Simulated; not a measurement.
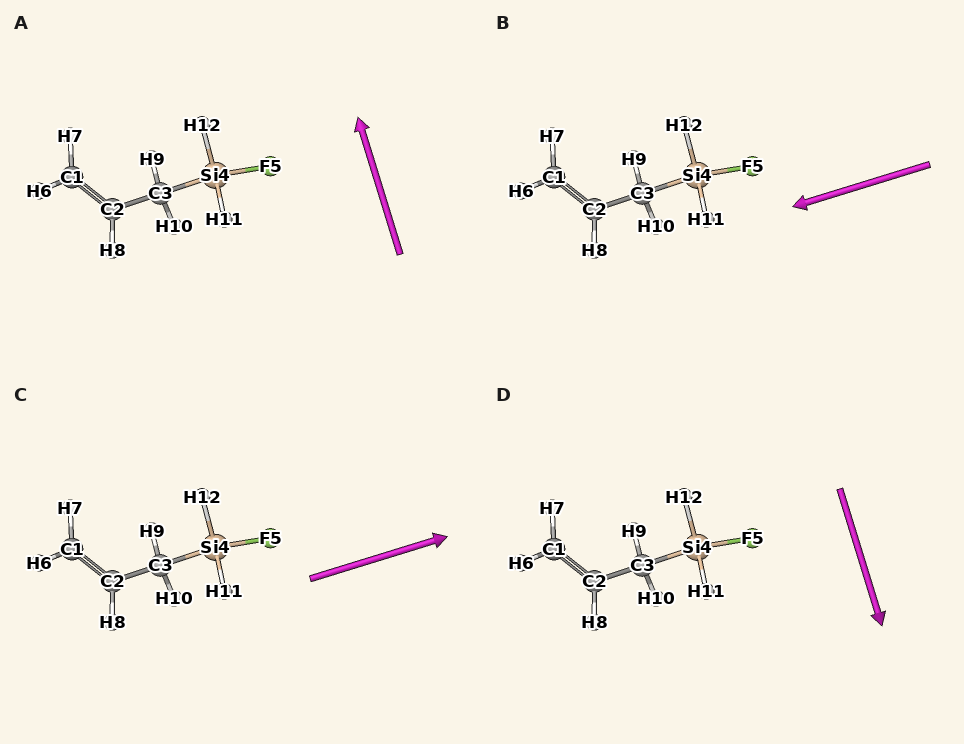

The same molecule four times, each with an arrow. The computed structure is the end point of a PBE0-D4/def2-TZVP optimisation. Level of theory: RKS ωB97M-V/def2-TZVPP.

> Which arrow points along the dipole moment, from the negative to the positive end?

B. The dipole moment is 1.39 D; it points from the side of F5 to the side of H6 (the outermost atoms at the two ends).

The wB97M-V/def2-TZVPP single point behind this (12 atoms in its input) took 14 s (wall time) on 2 threads of AMD EPYC 7R13. The host was shared, and the program was a development build.
